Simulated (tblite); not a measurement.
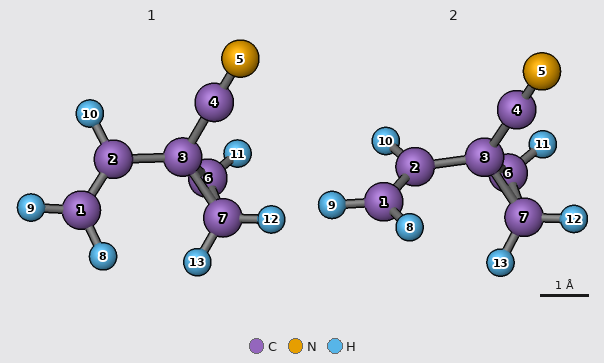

Two geometries of C6H6N (multiplicity 2), drawn at one scale. One is the start of a relaxation, the other its converged end. A ball-and-stick model, seen at a tilt.

All numbers below come from GFN2-xTB geometry optimisation, gas phase (tblite 0.8.0). 

Which geometry has the lower energy?

Answer. Structure 1 is the relaxed one. The energy falls by 6.99 kcal/mol in 109 geometry steps. H8 moves most after the best rigid fit: 1.11 Å. Largest moves by element: H 1.11 Å, N 0.56 Å, C 0.32 Å. Near-neighbour distances that change, for instance: C3–C4 1.467 → 1.428 Å, C1–C2 1.348 → 1.320 Å, C2–H10 1.105 → 1.083 Å, C2–C3 1.472 → 1.490 Å. Among the angles between lasting bonds that change: C2–C3–C6 111.8° → 122.5°, C7–C6–H11 123.9° → 131.7°, C4–C3–C6 121.4° → 114.0°. Groups turn about C2–C3 by about 50°. The run took 0.41 s on 1 thread of Arm Neoverse V2, with other jobs on the host.
